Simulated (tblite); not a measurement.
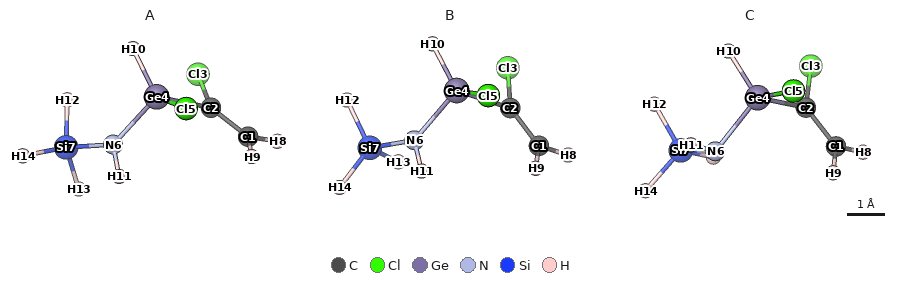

3 geometries from one relaxation of C2H7Cl2GeNSi (charge +1, multiplicity 2), in shuffled order. A ball-and-stick model, seen from a free direction.

Theory: GFN2-xTB geometry optimisation, gas phase in tblite. 

Order the frames from highest to lowest energy.

C, B, A. They are steps 0, 62, 151, at +21.3 kcal/mol, +0.67 kcal/mol relative to the last. After 151 geometry steps the energy has fallen by 21.3 kcal/mol. The largest moves after the best rigid fit, 1.35 Å, are those of H11 and H14. By element the largest moves are H 1.35 Å, Cl 0.52 Å, C 0.47 Å, N 0.44 Å, Si 0.42 Å, Ge 0.07 Å. Some distances before and after: C2–Ge4 1.925 → 2.081 Å, Ge4–Cl5 2.163 → 2.072 Å, C2–Cl3 1.747 → 1.680 Å, Ge4–N6 1.874 → 1.819 Å. Among the angles between lasting bonds that change: Ge4–N6–Si7 107.3° → 131.6°, Cl3–C2–Ge4 119.9° → 108.9°, C1–C2–Cl3 119.5° → 129.3°. Among other motions, groups turn about C2–Ge4 by about 30°.

Time and hardware: the GFN2-xTB geometry optimisation behind this (14 atoms in its input) took 1.4 s on one thread of Arm Neoverse V2, with a peak memory of 0.18 GiB. The host was shared with other jobs.
